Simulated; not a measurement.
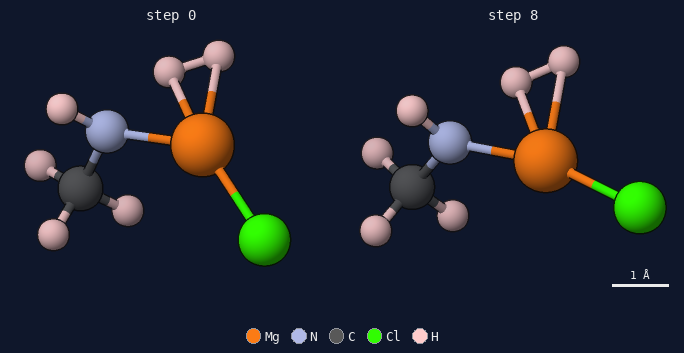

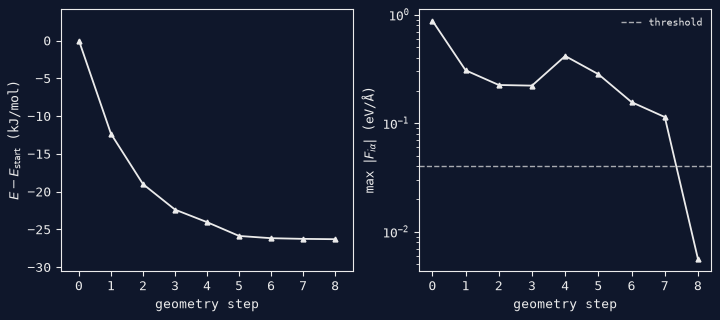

First and last geometry of a constrained relaxation of CH₆ClMgN, with the history of the run. The picture is a ball-and-stick view, seen at a tilt.

The reaction that was planned forms Mg1–H6, N2–H5 and breaks Mg1–N2, H5–H6 (atoms numbered from 1 in input order).

Computed with an electronic-structure code, RKS PBE0-D4/def2-SVP. Set-up: held fixed: the distance between atoms 1 (Mg) and 6 (H), the distance between atoms 2 (N) and 5 (H), the distance between atoms 1 (Mg) and 2 (N), the distance between atoms 5 (H) and 6 (H), counting from 1; force threshold 0.04 eV/Å; at most 150 steps.

> Read the history and describe the run.

It converged. The atom that moves furthest after the best rigid fit is the Cl atom (0.93 Å). By element the largest moves are Cl 0.93 Å, H 0.43 Å, Mg 0.29 Å, C 0.22 Å, N 0.20 Å. Some distances before and after: H–Mg 2.075 → 1.977 Å, Cl–Mg 2.148 → 2.208 Å, C–H 1.094 → 1.105 Å, C–N 1.445 → 1.450 Å. Bond angles that change, for instance: N–Mg–Cl 134.4° → 165.0°, Mg–N–C 118.6° → 127.9°, Cl–Mg–H 151.7° → 144.3°. Over 8 geometry steps the energy falls by 26.3 kJ/mol. Largest force component left free by the constraints: 0.88 eV/Å at the start, 0.0056 eV/Å at the end.

Timing: the PBE0-D4/def2-SVP run behind this (10 atoms in its input) took 15 s on 4 threads of Arm Neoverse V1. The command was `dft run in.yaml --threads 4 --pin off --events-out ev --progress --plain --max-ram 9574MiB`. The host was shared, so the time is rough. The program was a development build.
